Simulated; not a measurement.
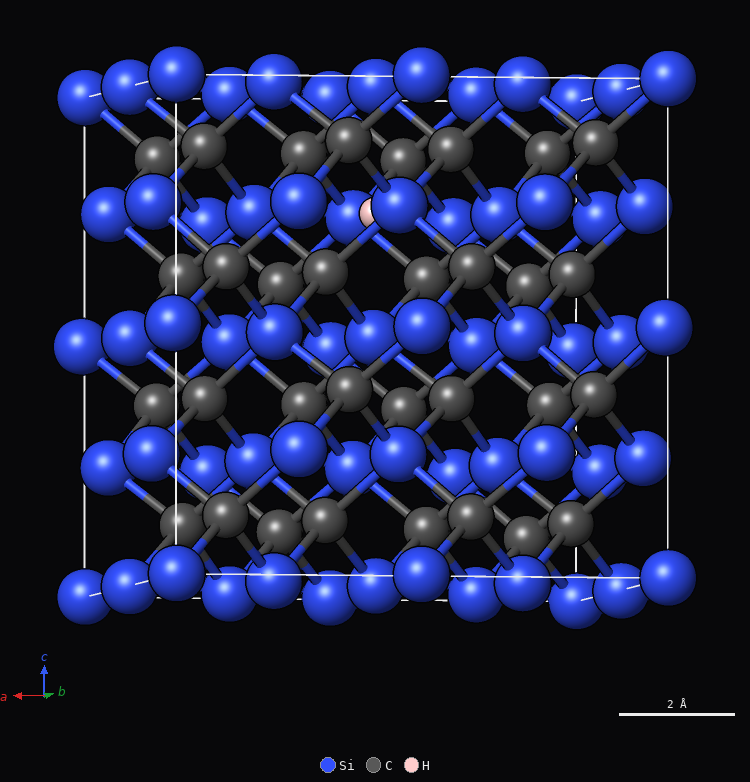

**Figure 1.** The structure as given in the input (ball-and-stick view of the cell of the calculation, seen at an oblique angle). An atom can appear more than once, as a periodic image.

## Geometry relaxation of C₃₂HSi₃₂ (part 1 of 3)

System: C₃₂HSi₃₂ (defect cell, 65 atoms in the cell).
Method: DFT, PBEsol, PAW, plane waves.

Input:
```yaml
crystal:
  lattice:
    - [8.713706, 0.000000, 0.000000]
    - [0.000000, 8.713706, 0.000000]
    - [0.000000, 0.000000, 8.713706]
  atoms:
    - { symbol: Si, position: [0.998747, 0.001556, 0.000419] }
    - { symbol: Si, position: [0.005549, 0.999142, 0.501559] }
    - { symbol: Si, position: [0.001183, 0.500702, 0.997950] }
    - { symbol: Si, position: [0.000242, 0.499349, 0.495067] }
    - { symbol: Si, position: [0.500679, 0.002130, 0.002828] }
    - { symbol: Si, position: [0.498201, 0.996980, 0.499811] }
    - { symbol: Si, position: [0.500599, 0.500598, 0.003541], spin: 0.091 }
    - { symbol: Si, position: [0.505390, 0.499640, 0.501001], spin: 0.091 }
    - { symbol: Si, position: [0.249885, 0.250495, 0.999930] }
    - { symbol: Si, position: [0.248936, 0.251907, 0.498451] }
    - { symbol: Si, position: [0.248293, 0.751726, 0.998659] }
    - { symbol: Si, position: [0.247064, 0.749227, 0.499420] }
    - { symbol: Si, position: [0.751646, 0.251818, 0.996972] }
    - { symbol: Si, position: [0.751336, 0.247928, 0.501696] }
    - { symbol: Si, position: [0.754046, 0.750448, 0.999116] }
    - { symbol: Si, position: [0.751887, 0.747850, 0.497612] }
    - { symbol: Si, position: [0.246400, 0.001827, 0.248056] }
    - { symbol: Si, position: [0.249162, 0.999783, 0.750223] }
    - { symbol: Si, position: [0.252559, 0.499866, 0.246677] }
    - { symbol: Si, position: [0.249605, 0.501043, 0.748915], spin: 0.091 }
    - { symbol: Si, position: [0.749800, 0.002114, 0.250845] }
    - { symbol: Si, position: [0.748582, 0.993421, 0.747984] }
    - { symbol: Si, position: [0.749593, 0.500167, 0.251423] }
    - { symbol: Si, position: [0.747761, 0.500851, 0.748979], spin: 0.091 }
    - { symbol: Si, position: [0.997736, 0.249022, 0.247199] }
    - { symbol: Si, position: [0.996626, 0.248516, 0.754847] }
    - { symbol: Si, position: [0.003242, 0.751790, 0.251450] }
    - { symbol: Si, position: [0.000233, 0.753021, 0.755847] }
    - { symbol: Si, position: [0.500226, 0.247995, 0.250625] }
    - { symbol: Si, position: [0.499143, 0.249066, 0.752262], spin: 0.091 }
    - { symbol: Si, position: [0.500536, 0.749454, 0.254948] }
    - { symbol: Si, position: [0.498723, 0.750794, 0.753278], spin: 0.091 }
    - { symbol: C, position: [0.124760, 0.126468, 0.119406] }
    - { symbol: C, position: [0.119129, 0.122834, 0.625002] }
    - { symbol: C, position: [0.126816, 0.625700, 0.125277] }
    - { symbol: C, position: [0.124338, 0.626686, 0.624594] }
    - { symbol: C, position: [0.627073, 0.124397, 0.128044] }
    - { symbol: C, position: [0.624295, 0.123652, 0.623778] }
    - { symbol: C, position: [0.627620, 0.627791, 0.127355] }
    - { symbol: C, position: [0.625849, 0.625830, 0.624964], spin: 0.091 }
    - { symbol: C, position: [0.373996, 0.372568, 0.124208] }
    - { symbol: C, position: [0.374431, 0.376390, 0.624852], spin: 0.091 }
    - { symbol: C, position: [0.376972, 0.875729, 0.124842] }
    - { symbol: C, position: [0.375483, 0.878732, 0.625618] }
    - { symbol: C, position: [0.870801, 0.375170, 0.127272] }
    - { symbol: C, position: [0.872370, 0.370655, 0.626947] }
    - { symbol: C, position: [0.875426, 0.874571, 0.123944] }
    - { symbol: C, position: [0.874894, 0.874910, 0.621739] }
    - { symbol: C, position: [0.373895, 0.126613, 0.375490] }
    - { symbol: C, position: [0.375321, 0.126245, 0.873659] }
    - { symbol: C, position: [0.369945, 0.627471, 0.373540] }
    - { symbol: C, position: [0.371460, 0.627404, 0.872853], spin: 0.091 }
    - { symbol: C, position: [0.877749, 0.129243, 0.378026] }
    - { symbol: C, position: [0.875479, 0.125796, 0.872683] }
    - { symbol: C, position: [0.871299, 0.620955, 0.369633] }
    - { symbol: C, position: [0.873452, 0.627547, 0.874429] }
    - { symbol: C, position: [0.122760, 0.371049, 0.374721] }
    - { symbol: C, position: [0.128633, 0.378026, 0.878939] }
    - { symbol: C, position: [0.126389, 0.874745, 0.371803] }
    - { symbol: C, position: [0.122669, 0.873259, 0.876565] }
    - { symbol: C, position: [0.624242, 0.378072, 0.371233] }
    - { symbol: C, position: [0.624406, 0.375310, 0.873960], spin: 0.091 }
    - { symbol: C, position: [0.623649, 0.873139, 0.377694] }
    - { symbol: C, position: [0.625678, 0.875891, 0.876596] }
    - { symbol: H, position: [0.500095, 0.497100, 0.749278], spin: 0.091 }
  symmetry: { detect: false }
kpoints:
  mp_grid: { grid: [1, 1, 1], shift: [0.25, 0.25, 0.25] }
hamiltonian:
  xc: pbesol
magnetization:
  spin_polarized: true
scf:
  occupations: { method: fermi_dirac, width: 0.01 }
relax:
  f_tol: 0.03
  max_steps: 80
  escape_saddle: false
  adjacent_minimum: "off"
output:
  forces: true
  eigenvalues: true
  populations: true
```

Machine: 1 × NVIDIA H100 80GB HBM3, 4 threads of AMD EPYC, 65 GiB of memory available, shared host.

Launched with:
```bash
dft run in.yaml --threads 4 --pin off --max-ram 61750MiB --runs-dir r --events-out ev --progress --plain --backend cuda --devices 0, --max-vram 37GiB
```

What the program printed:
```
Pseudopotentials: kind: paw
Functional definition: PBEsol
  exchange = pbesol_x
  correlation = pbesol_c
Crystal: 65 atoms, lattice volume = 661.620 Å³
Basis set: ecut = 420 eV, 13037 PW (Γ), exchange–correlation on 120×120×120 points (8 copies of the dense FFT grid, shifted against one another)
Bands: 195, of which v1, the nominal top of the filled ones, is band 129 counted from 1 (128 counted from 0)
Symmetry: 1 space group operations
k-points: 1
Non-local potential: Si, projectors of the file, l = 0: 2, l = 1: 2, l = 2: 2
Non-local potential: C, projectors of the file, l = 0: 2, l = 1: 2, l = 2: 1
Non-local potential: H, projectors of the file, l = 0: 2, l = 1: 1
PAW form: soft (Blöchl's): semilocal exchange-correlation on the pseudo side does not see the compensation charge
PAW frozen core: Si, regenerated for the run's functional, and the local potential with it (the file was generated under x = pbe(κ = 0.804, μ = 0.2195149727645171), c = pbe(β = 0.06672455060314922))
PAW frozen core: C, regenerated for the run's functional, and the local potential with it (the file was generated under x = pbe(κ = 0.804, μ = 0.2195149727645171), c = pbe(β = 0.06672455060314922))
PAW one-centre angular grid: Si, 110 points (default); XC on 64 Gauss nodes
PAW one-centre angular grid: C, 110 points (default); XC on 64 Gauss nodes
PAW one-centre angular grid: H, 110 points (default); XC on 64 Gauss nodes
Starting moments: Σ|m| = 1.001 μB on 11 of 65 sites
Initial wavefunctions: pseudopotential atomic-orbital guess
Functional: x = pbesol(κ = 0.804, μ = 0.12345679012345678), c = pbesol(β = 0.046)
SCF iter   1: F=—  HF=-27864.096599 eV  |F-HF|=—  |Δ(HF+E_count)|=         —  Δρ=7.38e-2 (↑7.35e-2 ↓7.38e-2)  dr2=1.75e2  dr2_m=1.24e-1  M=0.999 μB ∫|m|=1.017 μB  β_m=0.30  ethr=3.10e-3  ⟨swp⟩=6.0  Hψ=1772  notcnv=0  defer=50
preconditioner: auto → Resta (q_TF=auto, 2.330 Å⁻¹)  ε∞=4.2  [insulator: Δε(μ)=0.161 eV  Ē_g=12.848 eV  σ=0.010 eV  W_gap=1.00  n_scr=146 (ndim 8)  ℏωp=23.1 eV  f_vac=0.000  D(μ)=0.06/eV (n_scr^D=0)  ε∞_Penn≈4.2]
spin=Collinear: Resta preconditioning applied to the charge; magnetization (m = ρ↑ − ρ↓) channel mixes plain (no charge-response kernel on spin).
SCF iter   2: F=—  HF=-27826.168765 eV  |F-HF|=—  |Δ(HF+E_count)|=    3.79e1  Δρ=4.11e-2 (↑4.08e-2 ↓4.11e-2)  dr2=5.31e1  dr2_m=4.98e-2  M=1.000 μB ∫|m|=1.020 μB  β_m=0.30  ethr=3.10e-3  ⟨swp⟩=3.0  Hψ=726  notcnv=0  defer=120
SCF iter   3: F=—  HF=-27810.516789 eV  |F-HF|=—  |Δ(HF+E_count)|=    1.57e1  Δρ=1.40e-2 (↑1.40e-2 ↓1.40e-2)  dr2=2.88e0  dr2_m=1.55e-2  M=1.000 μB ∫|m|=1.035 μB  β_m=0.30  ethr=3.10e-3  ⟨swp⟩=3.0  Hψ=642  notcnv=0  defer=120
SCF iter   4: F=—  HF=-27809.809490 eV  |F-HF|=—  |Δ(HF+E_count)|=   7.07e-1  Δρ=2.81e-3 (↑2.81e-3 ↓2.80e-3)  dr2=1.16e-1  dr2_m=9.57e-3  M=1.000 μB ∫|m|=1.039 μB  β_m=0.30  ethr=1.12e-3  ⟨swp⟩=2.0  Hψ=463  notcnv=0  defer=120
SCF iter   5: F=—  HF=-27809.822058 eV  |F-HF|=—  |Δ(HF+E_count)|=   1.26e-2  Δρ=1.50e-3 (↑1.50e-3 ↓1.40e-3)  dr2=1.42e-2  dr2_m=6.03e-3  M=1.000 μB ∫|m|=1.046 μB  β_m=0.30  ethr=4.53e-5  ⟨swp⟩=3.0  Hψ=540  notcnv=0  defer=120
SCF iter   6: F=—  HF=-27809.827899 eV  |F-HF|=—  |Δ(HF+E_count)|=   5.84e-3  Δρ=8.41e-4 (↑6.92e-4 ↓8.41e-4)  dr2=2.15e-3  dr2_m=3.25e-3  M=1.000 μB ∫|m|=1.053 μB  β_m=0.30  ethr=5.52e-6  ⟨swp⟩=2.5  Hψ=512  notcnv=0  defer=120
SCF iter   7: F=—  HF=-27809.829950 eV  |F-HF|=—  |Δ(HF+E_count)|=   2.05e-3  Δρ=6.25e-4 (↑6.25e-4 ↓6.15e-4)  dr2=2.43e-4  dr2_m=2.26e-3  M=1.000 μB ∫|m|=1.060 μB  β_m=0.30  ethr=8.38e-7  ⟨swp⟩=2.0  Hψ=533  notcnv=0  defer=120
Mixer restart at iter 7: flushing history
spin-set hold released at iteration 7 (site moments contracting): the magnetisation degrees of freedom join the quasi-Newton model from the next iteration; the mixer history was flushed
SCF iter   8: F=—  HF=-27809.831629 eV  |F-HF|=—  |Δ(HF+E_count)|=   1.68e-3  Δρ=5.27e-4 (↑5.27e-4 ↓4.77e-4)  dr2=1.63e-4  dr2_m=1.48e-3  M=1.000 μB ∫|m|=1.066 μB  β_m=0.59  ethr=9.47e-8  ⟨swp⟩=2.5  Hψ=532  notcnv=0  defer=120
SCF iter   9: F=—  HF=-27809.834412 eV  |F-HF|=—  |Δ(HF+E_count)|=   2.78e-3  Δρ=8.23e-5 (↑7.27e-5 ↓8.23e-5)  dr2=4.83e-5  dr2_m=3.17e-5  M=1.000 μB ∫|m|=1.084 μB  β_m=0.63  ethr=6.36e-8  ⟨swp⟩=3.0  Hψ=797  notcnv=0  defer=120
SCF iter  10: F=—  HF=-27809.834475 eV  |F-HF|=—  |Δ(HF+E_count)|=   6.32e-5  Δρ=2.96e-5 (↑2.96e-5 ↓1.67e-5)  dr2=5.68e-6  dr2_m=2.32e-6  M=1.000 μB ∫|m|=1.087 μB  β_m=0.81  ethr=8.75e-9  ⟨swp⟩=15.0  Hψ=2538  notcnv=0
SCF iter  11: F=—  HF=-27809.834478 eV  |F-HF|=—  |Δ(HF+E_count)|=   3.42e-6  Δρ=7.51e-6 (↑7.51e-6 ↓5.63e-6)  dr2=8.66e-7  dr2_m=9.68e-8  M=1.000 μB ∫|m|=1.086 μB  β_m=0.78  ethr=2.21e-9  ⟨swp⟩=4.5  Hψ=1261  notcnv=0
SCF iter  12: F=-27809.834478 eV  HF=-27809.834478 eV  |F-HF|=2.06e-8  |Δ(HF+E_count)|=   3.84e-8  Δρ=1.78e-6 (↑1.78e-6 ↓9.12e-7)  dr2=4.76e-8  dr2_m=5.82e-9  M=1.000 μB ∫|m|=1.086 μB  ethr=3.37e-10  ⟨swp⟩=2.0  Hψ=655  notcnv=0
SCF 1 converged in 12 iterations: F = -27809.834478 eV  dr2 = 4.76e-8
  greatest PAW one-centre occupation: 0.652 electrons in one spin orbital (limit 2), on the C atom at site 61 (counted from 0), in its partial waves of l = 0
relax step   1: F+E_penalty+E_count = -27809.83447841 eV  Δ(F+E_penalty+E_count) = +0.000e0 eV  max|allowed force component| = 1.534e0 eV/Å  Δτ_max = 0.0000 Å  (12 SCF iters, dr2 threshold 2.25e-5 eV, accepted)
Initial density: handed on by an earlier stage of this run
Starting moments: Σ|m| = 1.001 μB on 11 of 65 sites; this step starts from the density that it was given
Initial wavefunctions: those handed on with the density
iter 1 solved again at ethr=9.28e-5 eV; its pass at ethr=3.10e-3 eV (dr2=2.38e-1 eV) is discarded
SCF iter   1: F=—  HF=-27810.606701 eV  |F-HF|=—  |Δ(HF+E_count)|=         —  Δρ=2.83e-3 (↑2.83e-3 ↓2.70e-3)  dr2=2.39e-1  dr2_m=2.37e-3  M=1.000 μB ∫|m|=1.090 μB  β_m=0.30  ethr=9.28e-5  ⟨swp⟩=2.0  Hψ=1153  notcnv=0  defer=120
preconditioner: auto → Resta (q_TF=auto, 2.330 Å⁻¹)  ε∞=4.8  [insulator: Δε(μ)=0.399 eV  Ē_g=11.943 eV  σ=0.010 eV  W_gap=1.00  n_scr=146 (ndim 8)  ℏωp=23.1 eV  f_vac=0.000  D(μ)=0.00/eV (n_scr^D=0)  ε∞_Penn≈4.8]
spin=Collinear: Resta preconditioning applied to the charge; magnetization (m = ρ↑ − ρ↓) channel mixes plain (no charge-response kernel on spin).
SCF iter   2: F=—  HF=-27810.561514 eV  |F-HF|=—  |Δ(HF+E_count)|=   4.52e-2  Δρ=1.93e-3 (↑1.93e-3 ↓1.84e-3)  dr2=1.07e-1  dr2_m=1.24e-3  M=1.000 μB ∫|m|=1.091 μB  β_m=0.60  ethr=9.28e-5  ⟨swp⟩=1.5  Hψ=274  notcnv=0  defer=120
SCF iter   3: F=—  HF=-27810.525541 eV  |F-HF|=—  |Δ(HF+E_count)|=   3.60e-2  Δρ=2.71e-4 (↑2.71e-4 ↓2.37e-4)  dr2=1.29e-3  dr2_m=4.00e-5  M=1.000 μB ∫|m|=1.093 μB  β_m=0.63  ethr=4.15e-5  ⟨swp⟩=3.0  Hψ=481  notcnv=0  defer=120
SCF iter   4: F=—  HF=-27810.526352 eV  |F-HF|=—  |Δ(HF+E_count)|=   8.11e-4  Δρ=8.65e-5 (↑8.65e-5 ↓8.15e-5)  dr2=1.47e-4  dr2_m=2.75e-6  M=1.000 μB ∫|m|=1.094 μB  β_m=0.76  ethr=5.00e-7  ⟨swp⟩=2.0  Hψ=525  notcnv=0  defer=120
iter 5 did not close the SCF: its close was put off for a magnetic moment that had not settled (scf_convergence_deferred on its scf_iter line)
relax step   2: F+E_penalty+E_count = -27810.52635410 eV  Δ(F+E_penalty+E_count) = -6.919e-1 eV  max|allowed force component| = 7.998e-1 eV/Å  Δτ_max = 0.0707 Å  (6 SCF iters, dr2 threshold 1.00e-4 eV, accepted)
preconditioner: auto → Resta (q_TF=auto, 2.330 Å⁻¹)  ε∞=4.8  [insulator: Δε(μ)=0.381 eV  Ē_g=11.941 eV  σ=0.010 eV  W_gap=1.00  n_scr=146 (ndim 8)  ℏωp=23.1 eV  f_vac=0.000  D(μ)=0.00/eV (n_scr^D=0)  ε∞_Penn≈4.8]
spin=Collinear: Resta preconditioning applied to the charge; magnetization (m = ρ↑ − ρ↓) channel mixes plain (no charge-response kernel on spin).
relax step   3: F+E_penalty+E_count = -27810.82774415 eV  Δ(F+E_penalty+E_count) = -3.014e-1 eV  max|allowed force component| = 2.462e-1 eV/Å  Δτ_max = 0.1386 Å  (6 SCF iters, dr2 threshold 4.00e-5 eV, accepted)
preconditioner: auto → Resta (q_TF=auto, 2.330 Å⁻¹)  ε∞=4.8  [insulator: Δε(μ)=0.350 eV  Ē_g=11.941 eV  σ=0.010 eV  W_gap=1.00  n_scr=146 (ndim 8)  ℏωp=23.1 eV  f_vac=0.000  D(μ)=0.00/eV (n_scr^D=0)  ε∞_Penn≈4.8]
spin=Collinear: Resta preconditioning applied to the charge; magnetization (m = ρ↑ − ρ↓) channel mixes plain (no charge-response kernel on spin).
relax step   4: F+E_penalty+E_count = -27810.92903348 eV  Δ(F+E_penalty+E_count) = -1.013e-1 eV  max|allowed force component| = 3.206e-1 eV/Å  Δτ_max = 0.1950 Å  (7 SCF iters, dr2 threshold 5.75e-6 eV, accepted)
preconditioner: auto → Resta (q_TF=auto, 2.330 Å⁻¹)  ε∞=4.8  [insulator: Δε(μ)=0.325 eV  Ē_g=11.945 eV  σ=0.010 eV  W_gap=1.00  n_scr=146 (ndim 8)  ℏωp=23.1 eV  f_vac=0.000  D(μ)=0.00/eV (n_scr^D=0)  ε∞_Penn≈4.8]
spin=Collinear: Resta preconditioning applied to the charge; magnetization (m = ρ↑ − ρ↓) channel mixes plain (no charge-response kernel on spin).
relax step   5: F+E_penalty+E_count = -27811.04035127 eV  Δ(F+E_penalty+E_count) = -1.113e-1 eV  max|allowed force component| = 3.104e-1 eV/Å  Δτ_max = 0.1924 Å  (6 SCF iters, dr2 threshold 9.74e-6 eV, accepted)
preconditioner: auto → Resta (q_TF=auto, 2.330 Å⁻¹)  ε∞=4.8  [insulator: Δε(μ)=0.327 eV  Ē_g=11.949 eV  σ=0.010 eV  W_gap=1.00  n_scr=146 (ndim 8)  ℏωp=23.1 eV  f_vac=0.000  D(μ)=0.00/eV (n_scr^D=0)  ε∞_Penn≈4.8]
spin=Collinear: Resta preconditioning applied to the charge; magnetization (m = ρ↑ − ρ↓) channel mixes plain (no charge-response kernel on spin).
```

The PBEsol relaxation behind this (65 atoms in its input) took 21 s of wall time on one NVIDIA H100 GPU, with 4 threads of AMD EPYC 7R13. The machine was shared with other jobs. The program was a development build.
